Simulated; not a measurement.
# Ag(111) / 3 layers Ti(0001) / Ag(111): conductance against the functional

A convergence study of Ag(111) / 3 layers Ti(0001) / Ag(111) over the functional.

Main program and level: unnamed code; plane-wave DFT, LDA, PAW files; ballistic transport by layer matching (Landauer), zero bias, in the first sound run; inputs show where later runs differ.

## Step 1: The starting structure

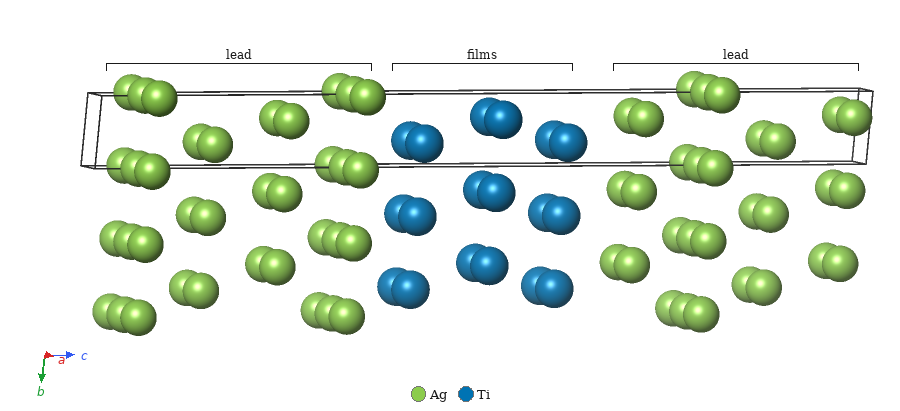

The cell as given, from the side, with the c axis across the page (silver green, titanium blue). 2×3×1 cells are drawn. Some periodic images of atoms are drawn too.

The cell holds 11 atoms: 8 Ag and 3 Ti. Its edges and angles: a = 2.889 Å, b = 2.889 Å, c = 26.200 Å, α = 90.0°, β = 90.0°, γ = 120.0°. It derives from Ag and Ti. Regions: lead, 8 atoms (8 Ag); films, 3 atoms (3 Ti). The structure is stacked along c, and the current runs across the ab planes.

## Step 2: Rung 1

This rung of a ladder sets the functional to lda, with a cutoff of 420 eV. Energies from -0.27 to 0.27 eV in steps of 0.036 eV cover the slope of the Fermi function at 300 K, so the program can form a conductance.

Input file input.yaml:

```yaml
crystal:
  lattice:
    - [2.8893797293, 0.0, 0.0]
    - [-1.4446898646, 2.5022762467, 0.0]
    - [0.0, 0.0, 26.2003854719]
  atoms:
    - { symbol: Ag, position: [0.0, 0.0, 0.0450216405] }
    - { symbol: Ag, position: [0.3333333333, 0.6666666667, 0.1350649214] }
    - { symbol: Ag, position: [0.6666666667, 0.3333333333, 0.2251082024] }
    - { symbol: Ag, position: [0.0, 0.0, 0.3151514833] }
    - { symbol: Ti, position: [0.3333333333, 0.6666666667, 0.4067820825] }
    - { symbol: Ti, position: [0.6666666667, 0.3333333333, 0.5] }
    - { symbol: Ti, position: [0.3333333333, 0.6666666667, 0.5932179175] }
    - { symbol: Ag, position: [0.6666666667, 0.3333333333, 0.6848485167] }
    - { symbol: Ag, position: [0.0, 0.0, 0.7748917976] }
    - { symbol: Ag, position: [0.3333333333, 0.6666666667, 0.8649350786] }
    - { symbol: Ag, position: [0.6666666667, 0.3333333333, 0.9549783595] }
kpoints:
  mp_grid: { grid: [12, 12, 1] }
hamiltonian:
  xc: lda
scf:
  occupations: { method: fermi_dirac, width: 0.1 }
output:
  transmission:
    leads: [[0, 1]]
    kmesh: [18, 18]
    e_range: [-0.27, 0.27]
    de: 0.036
```

Started as:

```sh
> dft run input.yaml --threads 4 --pin off --max-ram 8192MiB --backend cpu --events-out ev --progress --plain --runs-dir out
```

Numbers of over 12 decimals in the logs are rounded to 6 here.

The program printed:

```text
Engine: dft, aarch64-unknown-linux-gnu
Pseudopotentials: kind: paw
Pseudopotential: Ag, paw, valence charge 19, recommended cutoff 420 eV (normal), Ag.paw
Pseudopotential: Ti, paw, valence charge 12, recommended cutoff 420 eV (normal), Ti.paw
Functional definition: SPW92
  exchange = slater_x
  correlation = pw_c
Crystal: 11 atoms, lattice volume = 189.429 Å³
Basis set: ecut = 420 eV, 3687 PW (Γ)
Bands: 113, of which v1, the nominal top of the filled ones, is band 94 counted from 1 (93 counted from 0)
Symmetry: 6 space group operations
Space group: P3m1 (ITA 156), of the structure as read, at distance tolerance 5.7e-5 Å
k-points: 19 of 144 (time reversal used)
Non-local potential: Ag, projectors of the file, l = 0: 3, l = 1: 2, l = 2: 2, l = 3: 1
Non-local potential: Ti, projectors of the file, l = 0: 3, l = 1: 2, l = 2: 3, l = 3: 1
PAW form: soft (Blöchl's): semilocal exchange-correlation on the pseudo side does not see the compensation charge
PAW frozen core: Ag, regenerated for the run's functional, and the local potential with it (the file was generated under x = pbe(κ = 0.804, μ = 0.219515), c = pbe(β = 0.066725))
PAW frozen core: Ti, regenerated for the run's functional, and the local potential with it (the file was generated under x = pbe(κ = 0.804, μ = 0.219515), c = pbe(β = 0.066725))
PAW one-centre angular grid: Ag, 590 points (default); XC on 64 Gauss nodes
PAW one-centre angular grid: Ti, 590 points (default); XC on 64 Gauss nodes
Initial density: superposition of atomic densities (neutral atoms: chi_scale 0, normalization atom), corrected by the library's trained network
Initial wavefunctions: pseudopotential atomic-orbital guess
Functional: x = slater, c = lda
SCF iter   1: F=—  HF=-67015.812079 eV  |F-HF|=—  |Δ(HF+E_count)|=         —  Δρ=1.44e-2  dr2=2.47e0  ethr=1.77e-3  ⟨swp⟩=3.8  Hψ=6004  notcnv=0  defer=6
preconditioner: auto → Kerker (q_TF=auto, 2.725 Å⁻¹)  [metal: Δε(μ)=0.024 eV  Ē_g=6.608 eV  σ=0.100 eV  W_gap=0.06  n_scr=76 (ndim 8)  ℏωp=27.0 eV  f_vac=0.000  D(μ)=7.60/eV (n_scr^D=76)]
SCF iter   2: F=—  HF=-67015.731847 eV  |F-HF|=—  |Δ(HF+E_count)|=   8.02e-2  Δρ=5.78e-3  dr2=6.84e-1  ethr=1.32e-3  ⟨swp⟩=1.0  Hψ=2470  notcnv=0  defer=29
SCF iter   3: F=—  HF=-67015.714307 eV  |F-HF|=—  |Δ(HF+E_count)|=   1.75e-2  Δρ=1.44e-3  dr2=6.48e-2  ethr=3.64e-4  ⟨swp⟩=1.0  Hψ=2099  notcnv=0  defer=30
SCF iter   4: F=—  HF=-67015.713054 eV  |F-HF|=—  |Δ(HF+E_count)|=   1.25e-3  Δρ=4.07e-4  dr2=3.92e-3  ethr=3.45e-5  ⟨swp⟩=1.0  Hψ=2099  notcnv=0  defer=30
SCF iter   5: F=—  HF=-67015.712887 eV  |F-HF|=—  |Δ(HF+E_count)|=   1.67e-4  Δρ=1.12e-4  dr2=1.01e-3  ethr=2.09e-6  ⟨swp⟩=1.1  Hψ=2100  notcnv=0  defer=30
SCF iter   6: F=—  HF=-67015.712869 eV  |F-HF|=—  |Δ(HF+E_count)|=   1.85e-5  Δρ=4.59e-5  dr2=1.12e-4  ethr=5.38e-7  ⟨swp⟩=1.0  Hψ=2099  notcnv=0  defer=30
SCF iter   7: F=—  HF=-67015.712806 eV  |F-HF|=—  |Δ(HF+E_count)|=   6.26e-5  Δρ=2.16e-5  dr2=6.42e-6  ethr=5.98e-8  ⟨swp⟩=1.0  Hψ=2099  notcnv=0  defer=30
SCF iter   8: F=—  HF=-67015.712917 eV  |F-HF|=—  |Δ(HF+E_count)|=   1.11e-4  Δρ=5.53e-6  dr2=5.27e-7  ethr=3.42e-9  ⟨swp⟩=1.0  Hψ=2109  notcnv=0  defer=33
SCF iter   9: F=-67015.712917 eV  HF=-67015.712917 eV  |F-HF|=5.64e-8  |Δ(HF+E_count)|=   1.60e-8  Δρ=2.00e-6  dr2=5.94e-8  ethr=5.32e-11  ⟨swp⟩=6.9  Hψ=4736  notcnv=0
SCF 1 converged in 9 iterations: F = -67015.712917 eV  dr2 = 5.94e-8
  greatest PAW one-centre occupation: 1.003 electrons in one spin orbital (limit 2), on the Ag atom at site 3 (counted from 0), in its partial waves of l = 0
transmission: 126 of 1221 steps passed
transmission: 250 of 1221 steps passed
[...]
transmission: 1221 of 1221 steps passed
SCF converged after 9 iterations
Free energy (F): -67015.712917 eV
Harris-Foulkes:  -67015.712917 eV  (|F-HF|=5.64e-8)
Internal energy: -67015.475321 eV  (E = F + TS)
E sigma→0 (E₀):  -67015.594119 eV
Entropy (-TS):   -0.237596 eV (-21.600 meV/atom)
Fermi energy:    15.777461 eV
--- Per-component energies (eV) ---
  E_band       = -2479.474479
  E_kinetic    = 5032.789958
  E_local      = -35545.297616  (includes V_loc(G=0)·N_el)
  E_nonlocal   = 726.446403
  E_hartree    = 16682.122373
  E_xc         = -1758.782811
  E_vxc        = -2240.894836  (∫ρ·V_xc dr)
  E_paw        = -33156.858404  (= ΣΔE_a)
  E_vpaw       = -3816.779255  (= ΣTr[D̂ρ^β])
  E_aug_tail   = 0.002444  (compensation charges beyond the density's cutoff)
  E_ewald      = -19002.673979
  E_core_change = 6.776311  (= ΣΔE_core)
  E_smearing   = -0.237596  (= −TS)
  E_closure    = -0.000000  (closes the sum)
  Σ components = -67015.712917   (vs F -67015.712917, Δ=0.00e0)
--- Band table (eV; the first three rows and the last of 19) ---
  k-point 0: bands = [... 90 lower, 12.8770, 12.8770, 13.0437, 14.0535, 14.9890, 15.3503, 15.8064, 16.0858, ... 15 higher]
  k-point 1: bands = [... 90 lower, 12.8864, 13.2242, 13.5539, 14.3659, 15.2634, 15.6911, 15.7619, 16.1008, ... 15 higher]
  k-point 2: bands = [... 90 lower, 13.0712, 13.8567, 14.1133, 14.8698, 15.4540, 15.8748, 15.9847, 16.2419, ... 15 higher]
  k-point 18: bands = [... 90 lower, 15.7181, 15.8183, 15.9591, 16.0701, 17.2040, 17.9841, 17.9894, 18.1465, ... 15 higher]
--- Transmission ---
  basis      : 61 plane waves across, 33 finite elements along
  points     : 37, standing for a mesh of 18 x 18
  filling    : by the input's occupations and mesh, since the crystals that have channels conduct as metals do. If one of these is a semiconductor, that mesh has misplaced its level
  energies   : 16 from -0.270000 to 0.270000 eV about the Fermi level, 0.036000 eV apart; the leads are filled to 0.000000 eV, and channels, transmission and decay are at 0.018000 eV
  crystal 0  : Ag1, at the sites [0, 1], period 2.3592 Å, over 18.87 Å; its Hamiltonian steps by up to 4.4 meV
    offset         : up to 0.0000 Å between an atom of the period and one for which it stands
    filled         : 32.8 meV under the level at which it is neutral
    channels       : 8.055556e-1 a spin
    conductance    : 8.6345e14 S/m² at 300 K; may be off by some 0.0 % by where its bands' edges are placed, 7.8 % from the k-mesh, 0.0 % from the distance to neutral
    slowest decay  : 0.0617 /Å at (0.0556, 0.0000)
  junction   : crystal 0 to crystal 0, 0.70 to 24.54 Å
    transmission   : 2.121341e-1 a spin
    conductance    : 2.3859e14 S/m² at 300 K (2.1189e14 on every other point, 2.3855e14 on every other energy)
    error estimate : 0.0 % from the energy spacing and 0.0 % from band edges of the leads and from resonances (wavevectors taken as independent; lower de), 22.5 % from the k-mesh, 1.7 % from the steps of its leads' Hamiltonians or their offsets (lay more layers), 0.3 % from the distance to neutral
    resistance     : 3.0331e-3 Ω µm² beyond half of each lead's own
```

Run time: 26 s. Hardware: 4 threads of Arm Neoverse V2, shared host; peak memory 0.84 GiB; 99 s of CPU time.

Reading the cycles: dr2 is the Hartree energy of the density residual (eV), the measure of convergence; HF is the Harris–Foulkes estimate of the energy, which meets the free energy F at convergence.

This step gave:

* free energy: -67015.7129 eV
* energy at zero smearing: -67015.5941 eV
* Fermi energy: 15.78 eV
* cell area: 7.230 Å²
* step of the lead's potential: 4.4 meV
* ballistic conductance of the lead: 8.63e14 S/m²
* estimated errors of the lead's conductance: 0, 7.8, 0 % (band edges, k-mesh, distance from neutral)
* lead conductance per cell: 0.8057 G₀
* conductance of the junction: 2.39e14 S/m²
* junction conductance per cell: 0.2226 G₀
* estimated errors of the junction's conductance: 0, 0, 22.5, 1.7, 0.3 % (energy step, band edges, k-mesh, leads' steps, distance from neutral)
* area resistance that the stack adds (contact term taken off, spin by spin): 3.033 fΩ m²

Per spin. Transmission, zone mean against energy, zero at the Fermi level:

| energy (eV) | transmission, zone mean |
| --- | --- |
| -0.270 | 0.433 |
| -0.234 | 0.396 |
| -0.198 | 0.338 |
| -0.162 | 0.327 |
| -0.126 | 0.295 |
| -0.090 | 0.244 |
| -0.054 | 0.226 |
| -0.018 | 0.219 |
| 0.018 | 0.212 |
| 0.054 | 0.236 |
| 0.090 | 0.231 |
| 0.126 | 0.240 |
| 0.162 | 0.266 |
| 0.198 | 0.258 |
| 0.234 | 0.282 |
| 0.270 | 0.298 |

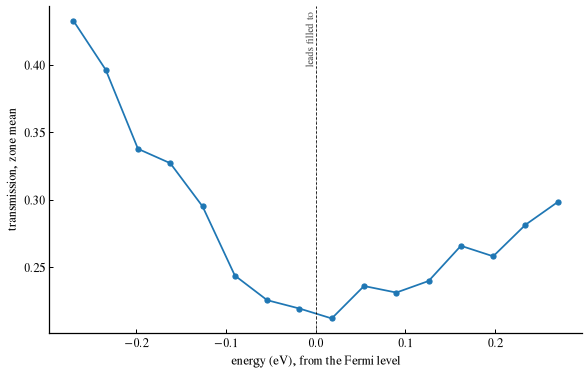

Transmission, zone mean against energy.

Per spin. Open channels, zone mean, lead against energy, zero at the Fermi level:

| energy (eV) | open channels, zone mean, lead |
| --- | --- |
| -0.270 | 0.824 |
| -0.234 | 0.824 |
| -0.198 | 0.824 |
| -0.162 | 0.824 |
| -0.126 | 0.824 |
| -0.090 | 0.806 |
| -0.054 | 0.806 |
| -0.018 | 0.806 |
| 0.018 | 0.806 |
| 0.054 | 0.806 |
| 0.090 | 0.806 |
| 0.126 | 0.806 |
| 0.162 | 0.806 |
| 0.198 | 0.806 |
| 0.234 | 0.806 |
| 0.270 | 0.806 |

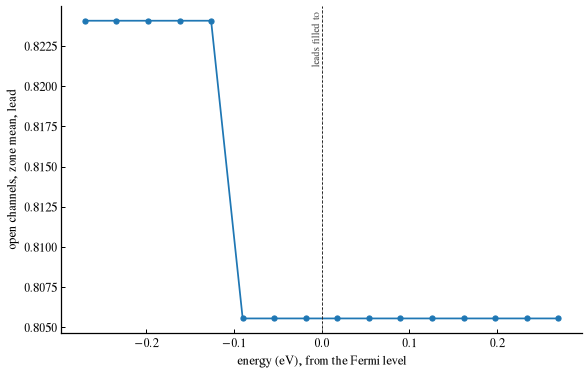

Open channels, zone mean, lead, plotted against energy.

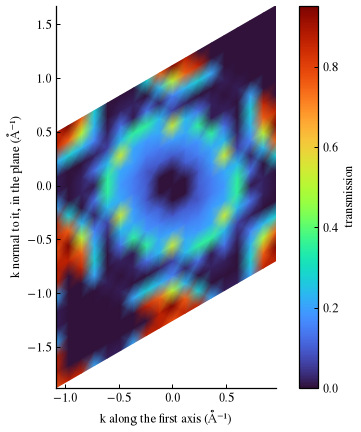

Transmission over k1 and k2. At -0.0180 eV from the Fermi level (the log's summary may quote the solved energy on the other side of it).

The lead's potential steps by 4.4 meV from period to period, small in itself. The program estimates the junction's conductance to 22 % from the k-mesh, 0.3 % from the leads' distance from neutral and 1.7 % from their steps.

By hand: 1/G − 1/G_lead = 1/0.2386 − 1/0.8635 = 3.03 fΩ m² with G in 10¹⁵ S/m².

## Step 3: Rung 2

This rung of a ladder sets the functional to pbesol, with a cutoff of 420 eV.

This step: plane-wave DFT, PBEsol, PAW files; ballistic transport by layer matching (Landauer), zero bias.

Changes to input.yaml since step 2:

```diff
@@ -20,3 +20,3 @@
 hamiltonian:
-  xc: lda
+  xc: pbesol
 scf:
```

The program printed:

```text
[...]
Crystal: 11 atoms, lattice volume = 189.429 Å³
Basis set: ecut = 420 eV, 3687 PW (Γ)
Bands: 113, of which v1, the nominal top of the filled ones, is band 94 counted from 1 (93 counted from 0)
Symmetry: 6 space group operations
[...]
k-points: 19 of 144 (time reversal used)
[...]
--- Transmission ---
  basis      : 61 plane waves across, 33 finite elements along
  points     : 37, standing for a mesh of 18 x 18
[...]
filled         : 34.9 meV under the level at which it is neutral
    channels       : 8.055556e-1 a spin
[...]
slowest decay  : 0.0666 /Å at (0.0556, 0.0000)
  junction   : crystal 0 to crystal 0, 0.70 to 24.54 Å
    transmission   : 2.067045e-1 a spin
[...]
resistance     : 3.2860e-3 Ω µm² beyond half of each lead's own
[key lines of the parts left out:]
SCF converged after 9 iterations
Free energy (F): -67599.500030 eV
Fermi energy:    15.989253 eV
```

Wall time 26 s (4 threads); peak memory 0.85 GiB.

Numbers from this step:

```
free energy                                                                : -67599.5000 eV
energy at zero smearing                                                    : -67599.3824 eV
Fermi energy                                                               : 15.99 eV
step of the lead's potential                                               : 4 meV
lead conductance per cell                                                  : 0.8056 G₀
conductance of the junction                                                : 2.25e14 S/m²
junction conductance per cell                                              : 0.2100 G₀
estimated errors of the junction's conductance                             : 0, 0, 22.2, 1.8, 0.4 % (energy step, band edges, k-mesh, leads' steps, distance from neutral)
area resistance that the stack adds (contact term taken off, spin by spin) : 3.286 fΩ m²
```

Per spin. Transmission, zone mean against energy, zero at the Fermi level:

```
energy (eV)  transmission, zone mean
     -0.270                    0.428
     -0.234                    0.397
     -0.198                    0.328
     -0.162                    0.326
     -0.126                    0.289
     -0.090                    0.234
     -0.054                    0.214
     -0.018                    0.206
      0.018                    0.207
      0.054                    0.196
      0.090                    0.221
      0.126                    0.227
      0.162                    0.253
      0.198                    0.254
      0.234                    0.269
      0.270                    0.282
```

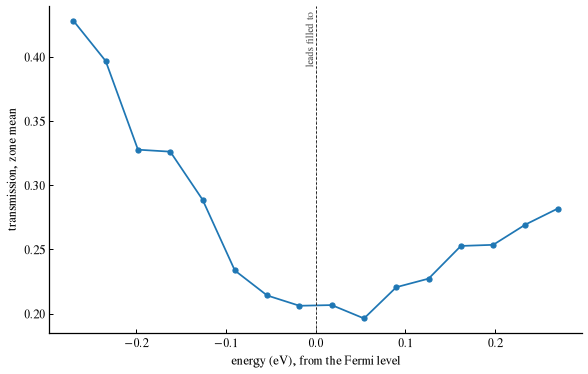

Transmission, zone mean, plotted against energy.

The conductance of the junction is 2.3e14 S/m², 5.7 % under the 2.4e14 S/m² of the last finished run, within the error estimates, leads' steps apart, of 22 and 22 %.

## Step 4: Rung 3

This rung of a ladder sets the functional to pbe, with a cutoff of 420 eV.

This step: plane-wave DFT, PBE, PAW files; ballistic transport by layer matching (Landauer), zero bias.

Changes to input.yaml since step 3:

```diff
@@ -20,3 +20,3 @@
 hamiltonian:
-  xc: pbesol
+  xc: pbe
 scf:
```

The program printed:

```text
[...]
Crystal: 11 atoms, lattice volume = 189.429 Å³
Basis set: ecut = 420 eV, 3687 PW (Γ)
Bands: 113, of which v1, the nominal top of the filled ones, is band 94 counted from 1 (93 counted from 0)
Symmetry: 6 space group operations
[...]
k-points: 19 of 144 (time reversal used)
[...]
--- Transmission ---
  basis      : 61 plane waves across, 33 finite elements along
  points     : 37, standing for a mesh of 18 x 18
[...]
filled         : 34.5 meV under the level at which it is neutral
    channels       : 8.055556e-1 a spin
[...]
slowest decay  : 0.0610 /Å at (0.0556, 0.0000)
  junction   : crystal 0 to crystal 0, 0.70 to 24.54 Å
    transmission   : 2.038528e-1 a spin
[...]
resistance     : 3.3517e-3 Ω µm² beyond half of each lead's own
[key lines of the parts left out:]
SCF converged after 9 iterations
Free energy (F): -68223.218409 eV
Fermi energy:    16.183150 eV
```

Run time: 26 s. Hardware: 4 threads; peak memory 0.84 GiB.

This step gave:

```yaml
free_energy: -68223.2184 eV
energy_at_zero_smearing: -68223.1011 eV
fermi_energy: 16.18 eV
step_of_the_lead_s_potential: 4.2 meV
lead_conductance_per_cell: 0.8057 G₀
conductance_of_the_junction: 2.22e14 S/m²
junction_conductance_per_cell: 0.2069 G₀
estimated_errors_of_the_junction_s_conductance: 0, 0, 22.2, 1.9, 0.4 % (energy step, band edges, k-mesh, leads' steps, distance from neutral)
area_resistance_that_the_stack_adds_contact_term_taken_off_spin_by_spin: 3.352 fΩ m²
```

Per spin. The transmission, zone mean by energy, zero at the Fermi level:

| energy (eV) | transmission, zone mean |
| --- | --- |
| -0.270 | 0.425 |
| -0.234 | 0.393 |
| -0.198 | 0.319 |
| -0.162 | 0.318 |
| -0.126 | 0.284 |
| -0.090 | 0.230 |
| -0.054 | 0.211 |
| -0.018 | 0.203 |
| 0.018 | 0.204 |
| 0.054 | 0.193 |
| 0.090 | 0.218 |
| 0.126 | 0.225 |
| 0.162 | 0.248 |
| 0.198 | 0.252 |
| 0.234 | 0.272 |
| 0.270 | 0.285 |

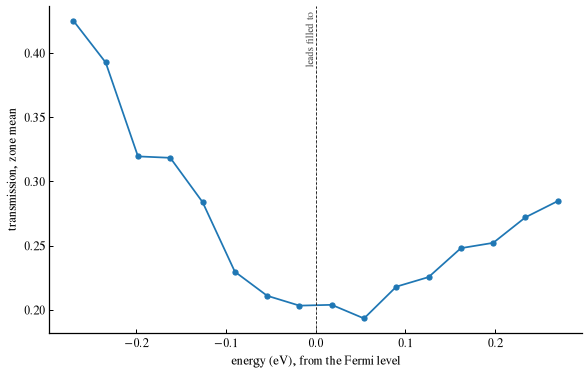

Transmission, zone mean against energy.

The conductance of the junction is 2.2e14 S/m², 1.5 % under the 2.3e14 S/m² of the last finished run, within the error estimates, leads' steps apart, of 22 and 22 %.

## Step 5: Rung 4

This rung of a ladder sets the functional to rpbe, with a cutoff of 420 eV.

This step: plane-wave DFT, RPBE, PAW files; ballistic transport by layer matching (Landauer), zero bias.

Changes to input.yaml since step 4:

```diff
@@ -20,3 +20,3 @@
 hamiltonian:
-  xc: pbe
+  xc: rpbe
 scf:
```

The program printed:

```text
[...]
Crystal: 11 atoms, lattice volume = 189.429 Å³
Basis set: ecut = 420 eV, 3687 PW (Γ)
Bands: 113, of which v1, the nominal top of the filled ones, is band 94 counted from 1 (93 counted from 0)
Symmetry: 6 space group operations
[...]
k-points: 19 of 144 (time reversal used)
[...]
--- Transmission ---
  basis      : 61 plane waves across, 33 finite elements along
  points     : 37, standing for a mesh of 18 x 18
[...]
filled         : 34.9 meV under the level at which it is neutral
    channels       : 8.055556e-1 a spin
[...]
slowest decay  : 0.0598 /Å at (0.0556, 0.0000)
  junction   : crystal 0 to crystal 0, 0.70 to 24.54 Å
    transmission   : 2.001904e-1 a spin
[...]
resistance     : 3.4749e-3 Ω µm² beyond half of each lead's own
[key lines of the parts left out:]
SCF converged after 9 iterations
Free energy (F): -68299.994953 eV
Fermi energy:    16.322294 eV
```

Elapsed: 26 s, on 4 threads; peak memory 0.85 GiB.

This step gave:

- free energy: -68299.9950 eV
- energy at zero smearing: -68299.8783 eV
- Fermi energy: 16.32 eV
- step of the lead's potential: 4.1 meV
- ballistic conductance of the lead: 8.64e14 S/m²
- lead conductance per cell: 0.8058 G₀
- conductance of the junction: 2.16e14 S/m²
- junction conductance per cell: 0.2014 G₀
- estimated errors of the junction's conductance: 0, 0, 22, 1.9, 0.5 % (energy step, band edges, k-mesh, leads' steps, distance from neutral)
- area resistance that the stack adds (contact term taken off, spin by spin): 3.475 fΩ m²

The conductance of the junction is 2.2e14 S/m², 2.7 % under the 2.2e14 S/m² of the last finished run, within the error estimates, leads' steps apart, of 22 and 22 %.

(Part 1 of 2 ends here.)

[Logs are printed without paths, hosts, clocks, repeated set-up lines and the standing remarks that a program may print on its own settings, such as how far it seeks lower states.]

[Hosts, paths, dates, database ids (printed as entryN), source tags and the programs' standing remarks are cut or masked in the printed files.]
